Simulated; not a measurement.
```sh
dft run in.yaml --threads 2 --pin off --events-out ev --progress --plain --max-ram 4352MiB
```

```yaml
crystal:
  periodic: [false, false, false]
  atoms:
    - {symbol: F, position_ang: [0.594489, -2.409156, 1.530805]}
    - {symbol: C, position_ang: [-0.031613, -0.057802, -0.017145]}
    - {symbol: Si, position_ang: [1.015526, -1.136679, 0.677763]}
    - {symbol: Si, position_ang: [-0.989723, 1.088962, -0.759808]}
    - {symbol: H, position_ang: [2.486052, -1.134920, 0.647294]}
    - {symbol: H, position_ang: [-1.447377, 2.338389, -0.107184]}
    - {symbol: H, position_ang: [-1.488249, 0.980464, -2.151260]}
basis:
  gaussian: {orbitals: def2-TZVPP}
correlation: {method: ccsd_t}
```

Work out the structure from the coordinates.

It has 7 atoms: 1 carbon, 3 hydrogen, 1 fluorine and 2 silicon (CH₃FSi₂). This geometry has Cs symmetry. Coordination: 1 C linear; 2 Si trigonal planar.

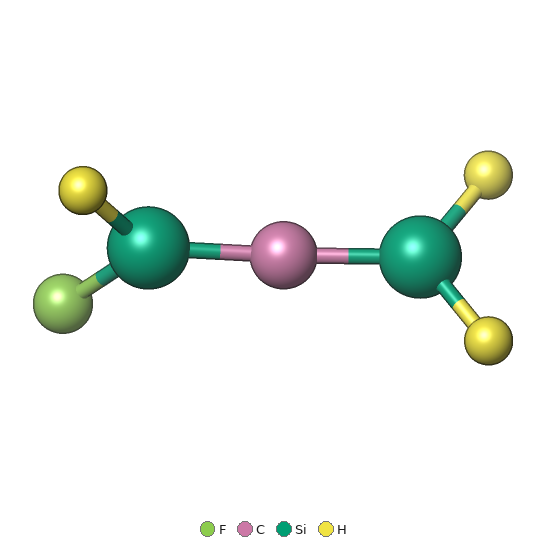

Timing: the CCSD(T)/def2-TZVPP run behind this (7 atoms in its input) took 41 s of wall time on 2 threads of Arm Neoverse V1. The host was shared, so the time is rough. The program was a development build.
